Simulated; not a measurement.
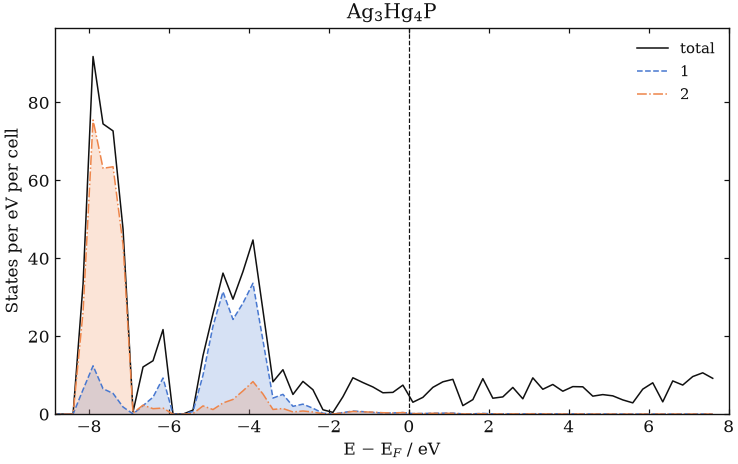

Density of states. Energies are counted from the Fermi level. The partial curves are projected on Löwdin-orthogonalised atomic shells; they sum to less than the total at higher energies, where shells without a projector contribute.

Structure: Ag$_{3}$Hg$_{4}$P, space group Pmn2_1 (No. 31), 16 atoms in the cell; a = 8.06 Å, b = 6.98 Å, c = 6.68 Å, α = 90.00°, β = 90.00°, γ = 90.00°.

Method: DFT with PBE, PAW plane waves, no spin polarisation, 3×4×4 k mesh, 420 eV cutoff.

**The numbered curves are projections. Which is which? The candidates: Ag 4d, Hg 5d.**

1 is Ag 4d; 2 is Hg 5d.

**Metal or insulator, and how many states lie at the Fermi level?**

It is a metal. The density of states at the Fermi level isn't well fixed here: it changes fast, and within 0.3 eV it runs from 3 to 7.4 per eV and cell.

The structure was built from a prototype or by substitution, so it need not be a known phase. The atoms aren't at rest in this cell (largest force 2.0 eV/Å), so the relaxed material can differ. The cell is at 21 GPa in this functional. Spin-orbit coupling is left out, which matters for Hg.

The run behind this (16 atoms in its input) took 2.6 min on one thread (processor not recorded). The program was a development build.
